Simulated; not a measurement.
# Structure: 1T-PbCl₂ 4 layers

1T-PbCl₂ 4 layers; a = 4.349 Å in the plane. The picture shows the structure after relaxing cell and atoms with PBE with D3(BJ) dispersion.

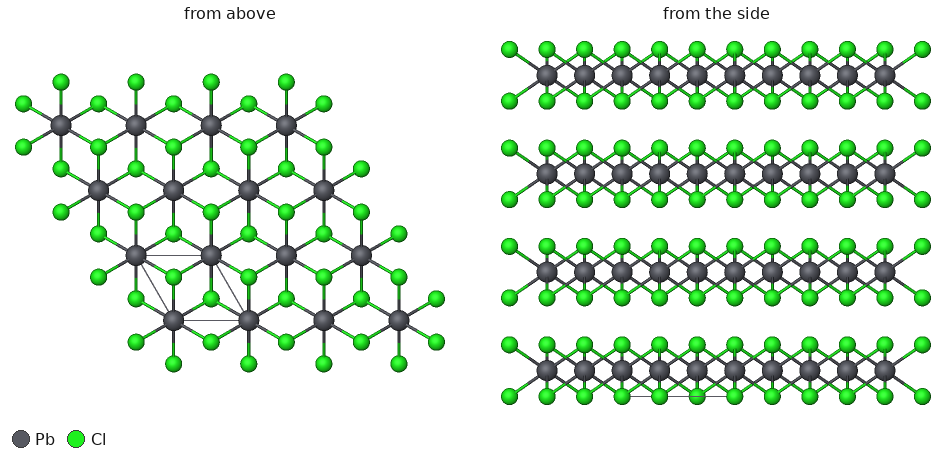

Four layers lie on one another. The gap between them, from the highest nuclei of one to the lowest of the next, measures 2.71 or 2.72 Å, and no bonds cross it. The closest atoms on its two sides are 3.70 Å apart. Around each Pb lie six Cl, at the corners of a distorted octahedron, 2.92–2.93 Å away. Seen from above, the upper and lower neighbours of Pb show at different places, turned by about 60°, which tells the octahedron from a prism.

Run time: 4.3 min on 4 threads of Intel Xeon Platinum 8375C at 2.90GHz (Ice Lake), shared host (cell relaxation, PBE-D3(BJ), PbCl2, 12 atoms, k-mesh 12×12×1, cutoff 420 eV).
